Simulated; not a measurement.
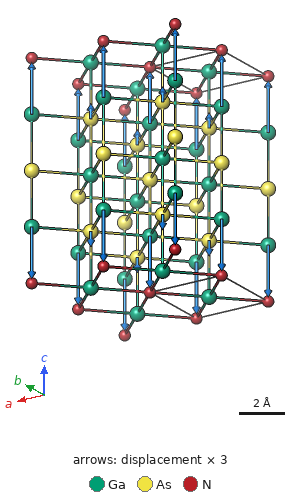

This is a relaxation of crystalline Ga4As3N (a generated structure, set up in P4/mmm) (coarse preliminary run). The starting structure is drawn; blue arrows show the displacements (the part carried along by the change of the cell is left out), magnified 3 times.

The picture is a ball-and-stick view of the cell of the calculation, repeated 2 × 2 × 1 with one cell outlined, seen from a free direction.

These are results of DFT PBE, scalar-relativistic, plane waves, PAW, not measurements. (plane-wave cutoff 420 eV; k-point mesh 4 × 4 × 2; occupations gaussian; smearing width 0.1 eV; no spin polarisation; cell and atoms relaxed; force threshold 0.04 eV/Å; at most 70 steps)

What did the optimiser do to the structure, and how much energy did it gain?

Over 7 accepted moves (8 points after the start) the energy falls by 1.897 eV per cell of the calculation. Largest force component: 0.94 eV/Å at the start, 0.022 eV/Å at the end. The pressure goes from −5.54 to −0.10 GPa. At 1 point the geometry stayed and the basis and grid were re-selected for the new cell (energy shift of 3.3 meV per cell of the calculation at most each time). The largest moves relative to the cell, 0.84 Å, are those of Ga atoms. Largest moves by element: Ga 0.84 Å, As 0.25 Å. N stays in place. The drawn cell changes as follows: a = b 3.807 → 3.667 Å (−3.7 %), c 10.769 → 11.077 Å (+2.9 %); the volume changes by −4.6 %. Near-neighbour distances that change, for instance: As–Ga 2.692 → 3.607 Å, Ga–N 2.692 → 1.932 Å, As–Ga 2.692 → 3.023 Å, As–Ga 2.692 → 2.516 Å. Near contacts open: As–Ga (2.69 → 3.61 Å). Bond angles that change, for instance: As–Ga–As 180.0° → 154.6°, Ga–As–Ga 180.0° → 154.6°, Ga–As–Ga 90.0° → 77.3°. The space group stays P4/mmm (No. 123).

Limits of the set-up: the k-point mesh may be coarse for a cell with partly filled bands.

Time and hardware: the PBE cell relaxation behind this (8 atoms in its input) needed 53 s of wall time on one thread of Intel Xeon Platinum 8488C (Sapphire Rapids), with a peak memory of 0.53 GiB. The command was `dft run input.yaml --threads 1 --pin off --max-ram 2560MiB --backend cpu --events-out ev --progress --plain --runs-dir out`. The host was shared, and the program was a development build.
